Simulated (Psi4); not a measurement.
**BiH2I (SMILES [H][Bi]([H])[I]): levels of theory compared**

Wanted: a comparison of 5 runs (HF/def2-SVP, PBE0/def2-SVP, B3LYP/def2-TZVP, PBE/def2-TZVP, OREMP2/def2-SV(P)) of BiH2I. 

The calculation is run with Psi4 1.11.

### 1 Starting point

The species is BiH2I (4 atoms), typed as a singlet with charge 0. SMILES: `[H][Bi]([H])[I]`. The shape comes from GFN2-xTB, which is rough for such elements, and wasn't checked as a minimum.

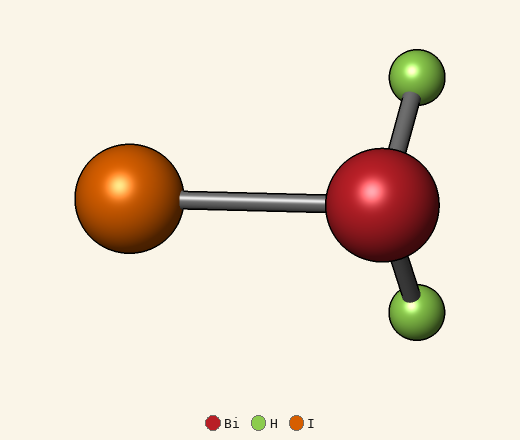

Viewed from a chosen angle; bismuth red, hydrogen green, iodine orange.

### 2 A single-point energy at HF/def2-SVP (core potential) (run 1)

Contents of bih2i.py:

```python
import psi4

psi4.set_memory(1600000000)
psi4.set_num_threads(1)
psi4.core.set_output_file('output.dat', False)

mol = psi4.geometry("""
0 1
Bi     0.19857242     0.36490611     1.71694847
H      2.92340631     0.30983950    -0.26153810
H     -1.09949935     2.72371896    -0.30813874
I     -2.02246049    -3.39846457    -1.14727163
units bohr
symmetry c1
no_reorient
no_com
""")

options = {'puream': True, 'e_convergence': 1e-09, 'd_convergence': 1e-08, 'scf_type': 'pk'}
psi4.set_options(options)

result = psi4.energy("hf/def2-SVP", molecule=mol)
print('E =', round(result, 9))
for k, v in sorted(psi4.core.scalar_variables().items()):
    print(f'{k:45s} {v:18.10f}')
```

Launch:

```console
$ python bih2i.py
```

output.dat:

```text
=> Loading Basis Set <=

    Name: DEF2-SVP
    Role: ORBITAL
    Keyword: BASIS

    !!!  WARNING: ECP capability is in beta. Please check occupations closely.  !!!

         ---------------------------------------------------------
                                   SCF
                              RHF Reference
                        1 Threads,   1525 MiB Core
         ---------------------------------------------------------

  ==> Geometry <==

    Molecular point group: c1
    Full point group: C1

    Geometry (in Bohr), charge = 0, multiplicity = 1:

[... 90 lines left out ...]
                        Total Energy        Delta E     RMS |[F,P]|
[... 4 lines left out ...]
   @RHF iter   3:  -511.38051969702838   -1.65585e-02   3.58480e-04 DIIS/ADIIS
[... 3 lines left out ...]
   @RHF iter   7:  -511.38136222067754   -1.92801e-06   4.27106e-06 DIIS
[... 3 lines left out ...]
   @RHF iter  11:  -511.38136247334296   -3.51861e-11   1.72373e-08 DIIS
[... 32 lines left out ...]
  @RHF Final Energy:  -511.38136247334535
[... 6 lines left out ...]
    Total Energy =                       -511.3813624733453480
[... 1 line left out ...]
Computation Completed

Properties will be evaluated at   0.000000,   0.000000,   0.000000 [a0]

Properties computed using the SCF density matrix

 Multipole Moments:

 ------------------------------------------------------------------------------------
     Multipole            Electronic (a.u.)      Nuclear  (a.u.)        Total (a.u.)
 ------------------------------------------------------------------------------------

 L = 1.  Multiply by 2.5417464519 to convert [e a0] to [Debye]
 Dipole X            :         44.6532139          -44.1704396            0.4827743
 Dipole Y            :         74.3587409          -73.5352153            0.8235257
 Dipole Z            :         -9.2863474           10.2383472            0.9519998
 Magnitude           :                                                    1.3481725

 ------------------------------------------------------------------------------------

	total time  =          1 seconds =       0.02 minutes
```

Standard output:

```text
E = -511.381362473
CURRENT ENERGY                                   -511.3813624733
CURRENT REFERENCE ENERGY                         -511.3813624733
DD SOLVATION ENERGY                                 0.0000000000
HF KINETIC ENERGY                                 183.8142931859
HF POTENTIAL ENERGY                              -695.1956556592
HF TOTAL ENERGY                                  -511.3813624733
HF VIRIAL RATIO                                     3.7820543964
NUCLEAR REPULSION ENERGY                          131.9238376836
ONE-ELECTRON ENERGY                             -1155.0828360773
PCM POLARIZATION ENERGY                             0.0000000000
PE ENERGY                                           0.0000000000
SCF ITERATION ENERGY                             -511.3813624733
SCF ITERATIONS                                     12.0000000000
SCF TOTAL ENERGY                                 -511.3813624733
TWO-ELECTRON ENERGY                               511.7776359203
```

Wall time 1.4 s (1 thread of AMD EPYC 9R45 (Zen 5), shared host); peak memory 0.22 GiB.

### 3 Energy and forces at PBE0/def2-SVP (core potential) (run 2)

Contents of run.py:

```python
import numpy as np
from ase.calculators.psi4 import Psi4
from ase import Atoms

mol = Atoms(['Bi', 'H', 'H', 'I'], positions=[
    [0.105080, 0.193100, 0.908570],
    [1.547000, 0.163960, -0.138400],
    [-0.581830, 1.441330, -0.163060],
    [-1.070240, -1.798390, -0.607110],
])
calc = Psi4(atoms=mol, method='pbe0', basis='def2-SVP', memory='1600MB', num_threads=1, charge=0, multiplicity=1, label='bih2i', reference='rks')
calc.psi4.set_options({'puream': True, 'e_convergence': 1e-09, 'd_convergence': 1e-08, 'scf_type': 'pk', 'dft_radial_points': 99, 'dft_spherical_points': 590})
mol.calc = calc

forces = mol.get_forces()
print(f'energy: {mol.get_potential_energy():.6f} eV')
print('forces / eV A^-1')
print(np.round(forces, 5))
```

Launch:

```console
$ python run.py
```

bih2i.dat:

```text
gradient() will perform analytic gradient computation.

   => Loading Basis Set <=

    Name: DEF2-SVP
    Role: ORBITAL
    Keyword: BASIS

    !!!  WARNING: ECP capability is in beta. Please check occupations closely.  !!!

         ---------------------------------------------------------
                                   SCF
                              RKS Reference
                        1 Threads,   1525 MiB Core
         ---------------------------------------------------------

  ==> Geometry <==

    Molecular point group: c1
    Full point group: C1

    Geometry (in Angstrom), charge = 0, multiplicity = 1:

[... 142 lines left out ...]
                        Total Energy        Delta E     RMS |[F,P]|
[... 5 lines left out ...]
   @RKS iter   4:  -513.55950893518116   -3.58050e-03   4.88144e-04 DIIS/ADIIS
[... 4 lines left out ...]
   @RKS iter   9:  -513.56020700351155   -6.87919e-10   1.56860e-07 DIIS
[... 36 lines left out ...]
  @RKS Final Energy:  -513.56020700360727
[... 7 lines left out ...]
    Empirical Dispersion Energy =           0.0000000000000000
[... 18 lines left out ...]
 Dipole Z            :         22.0481078          -21.2266148            0.8214930
[... 86 lines left out ...]
    Radial Scheme          =       TREUTLER
    Pruning Scheme         =           NONE
    Nuclear Scheme         =       TREUTLER

    Blocking Scheme        =         OCTREE
    BS radius alpha        =              1
    Pruning alpha          =              1
    Radial Points          =             99
    Spherical Points       =            590
    Total Points           =         215021
    Total Blocks           =           1633
    Max Points             =            256
    Max Functions          =             62
    Weights Tolerance      =       1.00E-15

  -Total Gradient:
     Atom            X                  Y                   Z
    ------   -----------------  -----------------  -----------------
       1       -0.003122574756    -0.005524041914    -0.006879406022
       2       -0.004728177989    -0.001012176092     0.000549599976
       3        0.001281441539    -0.004512300627     0.000546504446
       4        0.006574677900     0.011057718666     0.005799294428

	total time  =          2 seconds =       0.03 minutes
```

On the terminal:

```text
energy: -13974.685040 eV
forces / eV A^-1
[[ 0.16057  0.28406  0.35375]
 [ 0.24313  0.05205 -0.02826]
 [-0.06589  0.23203 -0.0281 ]
 [-0.33808 -0.56861 -0.29821]]
```

Run time: 6.3 s. Hardware: 1 thread of AMD EPYC 9R45 (Zen 5), shared host; peak memory 0.58 GiB.

Run 3 isn't shown in full; the table further down has it.

### 4 A single-point energy at PBE/def2-TZVP (core potential) (run 4)

Contents of run_ase.py:

```python
import numpy as np
from ase.calculators.psi4 import Psi4
from ase import Atoms

mol = Atoms(['Bi', 'H', 'H', 'I'], positions=[
    [0.105080, 0.193100, 0.908570],
    [1.547000, 0.163960, -0.138400],
    [-0.581830, 1.441330, -0.163060],
    [-1.070240, -1.798390, -0.607110],
])
calc = Psi4(atoms=mol, method='pbe', basis='def2-TZVP', memory='1600MB', num_threads=1, charge=0, multiplicity=1, label='psi4-calc')
calc.psi4.set_options({'puream': True, 'e_convergence': 1e-09, 'd_convergence': 1e-08, 'scf_type': 'pk', 'dft_radial_points': 99, 'dft_spherical_points': 590})
mol.calc = calc

print(f'energy: {mol.get_potential_energy():.6f} eV')
```

Launch:

```console
$ python run_ase.py
```

psi4-calc.dat:

```text
=> Loading Basis Set <=

    Name: DEF2-TZVP
    Role: ORBITAL
    Keyword: BASIS

    !!!  WARNING: ECP capability is in beta. Please check occupations closely.  !!!

         ---------------------------------------------------------
                                   SCF
                              RKS Reference
                        1 Threads,   1525 MiB Core
         ---------------------------------------------------------

  ==> Geometry <==

    Molecular point group: c1
    Full point group: C1

    Geometry (in Angstrom), charge = 0, multiplicity = 1:

[... 139 lines left out ...]
                        Total Energy        Delta E     RMS |[F,P]|
[... 4 lines left out ...]
   @RKS iter   3:  -513.56285832777053   -7.91127e-01   2.02058e-03 DIIS/ADIIS
[... 3 lines left out ...]
   @RKS iter   7:  -513.58001849461914   -3.39308e-05   1.47015e-05 DIIS
[... 3 lines left out ...]
   @RKS iter  11:  -513.58002001935301   -5.11022e-10   3.66562e-08 DIIS
[... 29 lines left out ...]
    Final Occupation by Irrep:
[... 11 lines left out ...]
    Two-Electron Energy =                 550.3617632753131375
[... 3 lines left out ...]
    Total Energy =                       -513.5800200193607452
[... 1 line left out ...]
Computation Completed

Properties will be evaluated at   0.000000,   0.000000,   0.000000 [a0]

Properties computed using the SCF density matrix

 Multipole Moments:

 ------------------------------------------------------------------------------------
     Multipole            Electronic (a.u.)      Nuclear  (a.u.)        Total (a.u.)
 ------------------------------------------------------------------------------------

 L = 1.  Multiply by 2.5417464519 to convert [e a0] to [Debye]
 Dipole X            :         12.9632995          -12.6044395            0.3588600
 Dipole Y            :         22.0677147          -21.4540836            0.6136311
 Dipole Z            :         22.0140108          -21.2266148            0.7873960
 Magnitude           :                                                    1.0608092

 ------------------------------------------------------------------------------------

	total time  =          7 seconds =       0.12 minutes
```

The script printed:

```text
energy: -13975.224179 eV
```

Run time: 8.7 s. Hardware: 1 thread of AMD EPYC 9R45 (Zen 5), shared host; peak memory 0.65 GiB.

### 5 The energy at OREMP2/def2-SV(P) (Cholesky decomposition, core potential) (run 5)

Contents of bih2i.xyz:

```xyz
4
BiH2I
Bi     0.105080     0.193100     0.908570
H      1.547000     0.163960    -0.138400
H     -0.581830     1.441330    -0.163060
I     -1.070240    -1.798390    -0.607110
```

Contents of calc.py:

```python
import psi4

psi4.set_memory(1600000000)
psi4.set_num_threads(1)
psi4.set_output_file('run.log', False)

with open('bih2i.xyz') as f:
    atoms = ''.join(f.readlines()[2:])
molecule = psi4.geometry('0 1\n' + atoms + 'symmetry c1')

psi4.set_options({
    'basis': 'def2-SV(P)',
    'reference': 'rhf',
    'scf_type': 'cd',
    'cc_type': 'conv',
})

E = psi4.energy('oremp2')
print('E =', round(E, 9))
```

Launch:

```console
$ python calc.py
```

run.log:

```text
h
    h
    h

    -----------------------------------------------------------------------

    Memory:     1.5 GiB
    Threads:    1
                ecpint, einsums, f̶o̶r̶t̶e̶, gauxc, gcp, g̶d̶m̶a̶, geometric, g̶p̶u̶_̶d̶f̶c̶c̶,
                i̶n̶t̶e̶g̶r̶a̶t̶o̶r̶x̶x̶, i̶p̶i̶, libefp, m̶d̶i̶, m̶p̶2̶d̶, m̶r̶c̶c̶, ooo,
                o̶p̶e̶n̶f̶e̶r̶m̶i̶o̶n̶p̶s̶i̶4̶, pcmsolver, p̶s̶i̶4̶f̶o̶c̶k̶c̶i̶, p̶s̶i̶x̶a̶s̶,
                p̶y̶e̶i̶n̶s̶u̶m̶s̶, r̶e̶s̶p̶, s̶i̶m̶i̶n̶t̶, s̶n̶s̶m̶p̶2̶,
                v̶2̶r̶d̶m̶_̶c̶a̶s̶s̶c̶f̶

   => Loading Basis Set <=

    Name: DEF2-SV(P)
    Role: ORBITAL
    Keyword: BASIS

    !!!  WARNING: ECP capability is in beta. Please check occupations closely.  !!!

[... 92 lines left out ...]
                        Total Energy        Delta E     RMS |[F,P]|
[... 7 lines left out ...]
   @RHF iter   6:  -511.37557616438960   -1.60541e-05   1.43966e-05 DIIS
[... 6 lines left out ...]
  Energy and wave function converged.
[... 52 lines left out ...]
 Dipole X            :         13.0814952          -12.6044395            0.4770557
[... 89 lines left out ...]
  LS_THC_WEIGHTS_TOLERANCE      => (empty)
[... 84 lines left out ...]
	For this energy convergence, default MAX orbital gradient is:     2.00e-06
[... 44 lines left out ...]
 ======================== OREMP ITERATIONS ARE CONVERGED ======================
[... 2 lines left out ...]
	==============================================================================
	================ OREMP FINAL RESULTS ==============================
	==============================================================================
	Nuclear Repulsion Energy (a.u.)    :   131.92383775196808
	SCF Energy (a.u.)                  :  -511.37557837841962
	REF Energy (a.u.)                  :  -511.37314153081434
	Alpha-Alpha Contribution (a.u.)    :    -0.03628609624183
	Alpha-Beta Contribution (a.u.)     :    -0.20912158990327
	Beta-Beta Contribution (a.u.)      :    -0.03628609624183
	OREMP Correlation Energy (a.u.)    :    -0.27925693203736
	Eoremp - Eref (a.u.)               :    -0.28169377964264
	OREMP Total Energy (a.u.)          :  -511.65483531045697
	==============================================================================

	total time  =          6 seconds =       0.10 minutes
```

On the terminal:

```text
E = -511.65483531
```

Wall time 8.7 s (1 thread of AMD EPYC 9R45 (Zen 5), shared host); peak memory 0.25 GiB.

### 6 All runs side by side

| run | level | task | integrals | integral approximation | energy (Eh) | dipole moment (D) | HOMO energy (eV) | LUMO energy (eV) | wall time |
| --- | --- | --- | --- | --- | --- | --- | --- | --- | --- |
| 1 | HF/def2-SVP (core potential) | energy | pk | none | -511.381362 | 3.43 | -9.40 | 0.91 | 1.4 s |
| 2 | PBE0/def2-SVP (core potential) | gradient | pk | none | -513.560207 | 2.97 | -7.05 | -1.98 | 6.3 s |
| 3 | B3LYP/def2-TZVP (core potential) | gradient | pk | none | -513.741811 | 2.84 | -6.91 | -2.25 | 17 s |
| 4 | PBE/def2-TZVP (core potential) | energy | pk | none | -513.580020 | 2.70 | -6.06 | -2.72 | 8.7 s |
| 5 | OREMP2/def2-SV(P) (Cholesky decomposition, core potential) | energy | cd | Cholesky | -511.654835 | – | -9.41 | 0.90 | 8.7 s |

### 7 What came out

```
                                    quantity          value
                         run 5: total energy  -511.65484 Eh
  run 5: HOMO energy (Hartree–Fock orbitals)       -9.41 eV
  run 5: LUMO energy (Hartree–Fock orbitals)        0.90 eV
run 5: HOMO–LUMO gap (Hartree–Fock orbitals)       10.31 eV
                   run 5: correlation energy     -279.3 mEh
```

**Reading.** Among the runs that give it from their own density at one geometry, the dipole moment runs from 2.70 D (PBE/def2-TZVP) to 3.43 D (HF/def2-SVP). Basis or surroundings differ between these two runs. Among the runs that give it from their own density at one geometry, the HOMO–LUMO gap runs from 3.34 eV (PBE/def2-TZVP) to 10.31 eV (HF/def2-SVP). Totals of different functionals can't be ranked against each other. All runs together took 42 s, the longest 17 s.
